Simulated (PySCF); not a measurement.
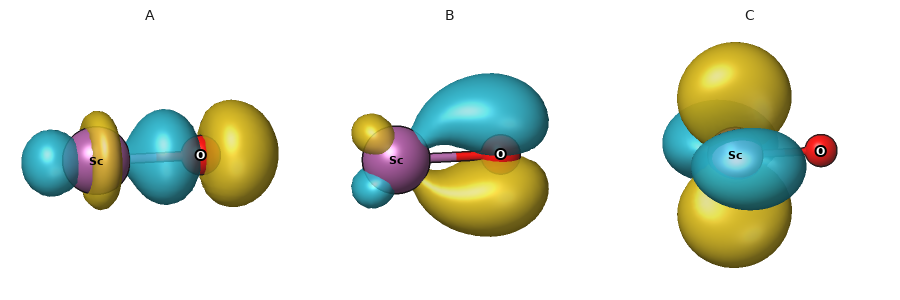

Figure. ScO (doublet). Three frontier α-spin orbitals, each drawn at the value that holds 80 % of its norm (yellow and cyan are the two phases), in no order; of a degenerate pair one member is drawn.

Level of theory: PySCF, PBE0/def2-TZVP, non-relativistic Hamiltonian with scalar-relativistic core potentials where named, at a bond length of 1.650 Å.

### Label each orbital by symmetry, say whether it is occupied, and order them by energy.

Orbital B: π, occupied in this spin, −8.22 eV; mainly on O (75 %).
Orbital A: σ, occupied in this spin, −8.03 eV; mainly on O (75 %).
Orbital C: δ, empty in this spin, −1.45 eV; almost wholly on Sc.
